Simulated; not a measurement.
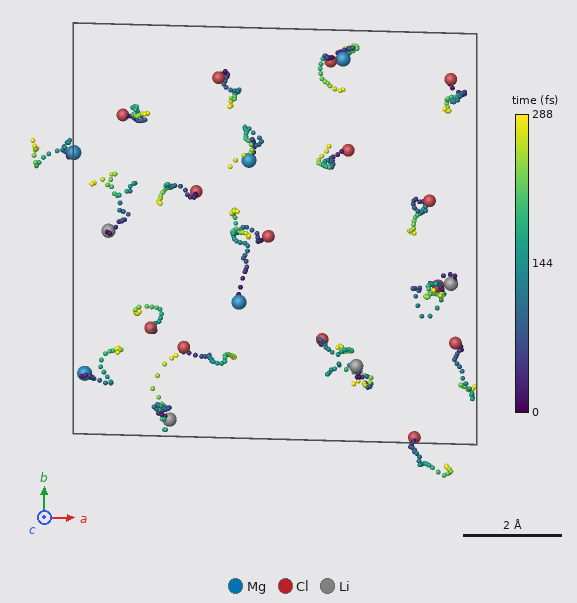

Molecular dynamics of an amorphous cell of composition Li$_{4}$Mg$_{5}$Cl$_{14}$ (23 atoms in the cell), 288 fs long. It starts from the last geometry of an earlier run, with fresh velocities. Dots mark each atom's position at evenly spaced times, coloured by time; spheres stand at the starting positions. Seen along the c axis in the simulation cell.

Method: DFT PBE, scalar-relativistic, plane waves, PAW. Settings: plane-wave cutoff 420 eV; k-point mesh 1 × 1 × 1; Fermi-Dirac smearing 0.0991 eV; volume 1.05 times that of the reference cell; set temperature 1150 K; time step 1.5 fs.

> What do the traces tell about the motion?

Root-mean-square distances from the starting positions over the second half, with the common drift of all atoms taken out: Mg 1.29 Å, Li 1.05 Å, Cl 0.75 Å. Against the typical shortest distance between atoms in the first frame, about 2.2 Å these are large excursions, but over 288 fs one can't yet tell strong vibration from the start of diffusion. 3 of the 23 free atoms end more than three quarters of that spacing from the start. Over the second half the temperature averages 1151 K (spread ±164 K). The potential energy in the second half lies on average 71.6 meV per atom below the first frame. The mean pressure there is 0.7 GPa.

Limits of the set-up: the periodic images lie only 8.2 Å apart, so the values are limited by the cell's size.

The run took 3.7 min on 2 threads of Arm Neoverse V2, with other jobs on the host, peak memory 0.53 GiB.
